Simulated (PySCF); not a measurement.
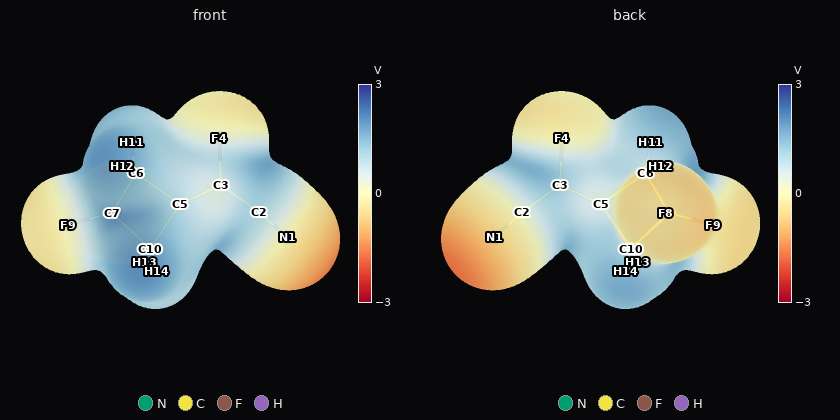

*C$_{6}$H$_{4}$F$_{3}$N (SMILES N#CC(F)=C1CC(F)(F)C1). The molecular electrostatic potential painted on the density surface at 0.004 e/bohr³, seen from the front and from behind; red is negative and blue positive.*

Geometry: GFN2-xTB, MD frame at 250 fs, 400 K.

Method: PBE0/pcSseg-1, SCF density, gas phase, non-relativistic in PySCF.

```yaml
atoms:
  - { symbol: N, position_ang: [2.9457, -1.2954, -1.5044] }
  - { symbol: C, position_ang: [2.3597, -0.8621, -0.6216] }
  - { symbol: C, position_ang: [1.5165, -0.2967, 0.3371] }
  - { symbol: F, position_ang: [1.8278, 0.7863, 1.1188] }
  - { symbol: C, position_ang: [0.2361, -0.7410, 0.5017] }
  - { symbol: C, position_ang: [-0.7680, 0.0488, 1.4216] }
  - { symbol: C, position_ang: [-1.7598, -0.2239, 0.3469] }
  - { symbol: F, position_ang: [-1.7005, 0.7136, -0.7043] }
  - { symbol: F, position_ang: [-3.0666, -0.4261, 0.5966] }
  - { symbol: C, position_ang: [-0.9477, -1.4693, -0.2107] }
  - { symbol: H, position_ang: [-0.6777, 1.1140, 1.6161] }
  - { symbol: H, position_ang: [-1.0831, -0.3954, 2.3775] }
  - { symbol: H, position_ang: [-1.2009, -2.4240, 0.3376] }
  - { symbol: H, position_ang: [-0.9844, -1.4061, -1.2665] }
```

Q: Where is the surface potential most negative and most positive?

A: The most negative region (about −1.6 V) lies over N1, the most positive (about +2.1 V) over the C and H atoms. N1 is a likely acceptor of a hydrogen bond.

The PBE0/pcSseg-1 NMR shielding run behind this (14 atoms in its input) took 34 s of wall time on one thread of Intel Xeon Platinum 8488C, with a peak memory of 0.83 GiB. The host was shared with other jobs.
